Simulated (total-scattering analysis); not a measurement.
# Liquid Si: a peak for each shell of neighbours

64 atoms of liquid Si at 1440 K were simulated by ab initio molecular dynamics, DFT, PBE, plane waves, PAW, Langevin thermostat, no spin, fixed volume, run in the unnamed code. The density is 2.55 g/cm³, the mean pressure 3.4 GPa. All curves are averages over 1.2 ps. That is long enough for bond lengths and angles, too short for slow changes of the network. It starts from the last frame of a classical run. This is an undercooled liquid, since Si melts at about 1687 K.

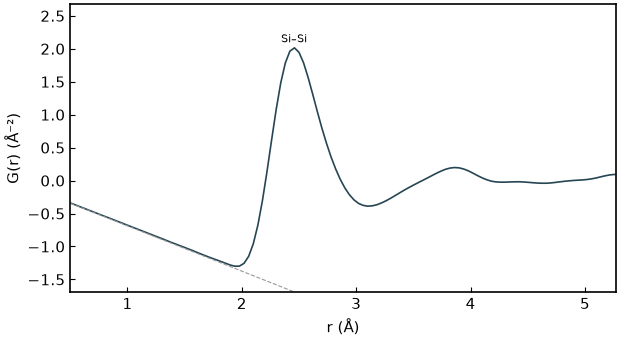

The first peak marks the nearest neighbours, whose g(r) is highest at 2.41 Å; up to the first minimum of g(r), at 3.10 Å, there are 6.2 of them. g(r) is still 0.8 there, so the count depends on where the shell is taken to end. At small r no two atoms meet, and G(r) follows −4πρ₀r (dashed) with ρ₀ = 0.0547 atoms per Å³. Measured curves are checked by that slope. The curve includes the broadening of a measurement up to Q = 20 Å⁻¹ with a Lorch window.

Cost of the run (unnamed code, dynamics of 827 steps, PBE, Si, 64 atoms, k-mesh 1×1×1, cutoff 420 eV): 54 min of wall time on 4 threads of Arm Neoverse V1, shared host.
